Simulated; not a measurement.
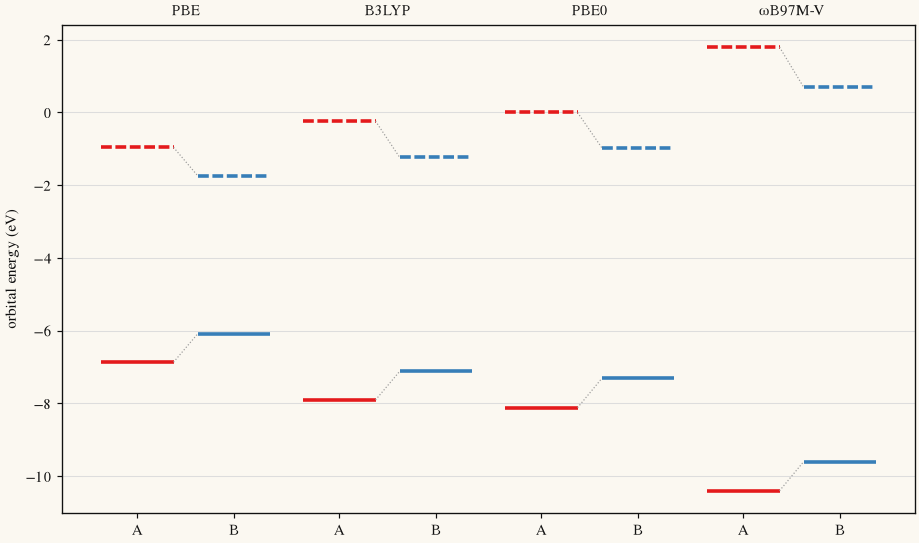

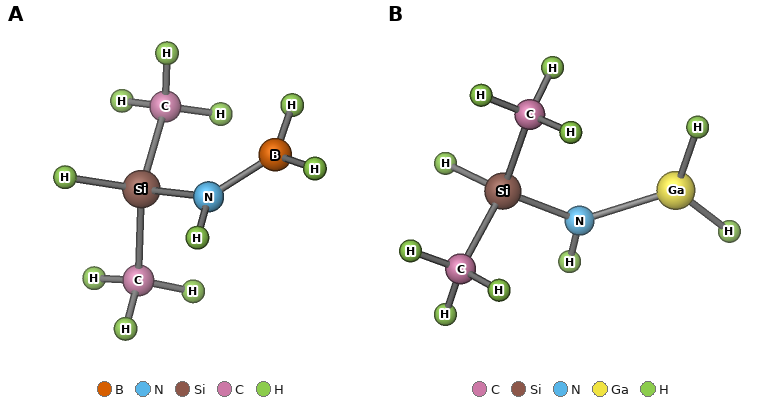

One change: A, C₂H₁₀BNSi (SMILES BN[SiH](C)C), becomes B, C₂H₁₀GaNSi (SMILES C[SiH](C)[NH][GaH2]). BH₂ on N is replaced by GaH₂. HOMO (solid) and LUMO (dashed) computed in def2-TZVPP at PBE0-D4/def2-TZVP geometries, both minima by their frequencies, gas phase. Empty levels above zero depend strongly on the basis.

### What does the change do to HOMO and LUMO?

PBE: the HOMO rises by 0.78 eV, the LUMO falls by 0.78 eV, and the separation goes from 5.91 to 4.34 eV. B3LYP: the HOMO rises by 0.79 eV, the LUMO falls by 1.00 eV, and the separation goes from 7.67 to 5.87 eV. PBE0: the HOMO rises by 0.80 eV, the LUMO falls by 0.97 eV, and the separation goes from 8.11 to 6.34 eV. ωB97M-V: the HOMO rises by 0.81 eV, the LUMO falls by 1.11 eV, and the separation goes from 12.19 to 10.28 eV.

### Do the functionals agree on the effect?

They agree on the direction for both levels; the HOMO shift lies between 0.78 and 0.81 eV and the LUMO shift between −1.11 and −0.78 eV, while the separations themselves differ by up to 6.3 eV between functionals.

Note: one conformer of each flexible molecule.
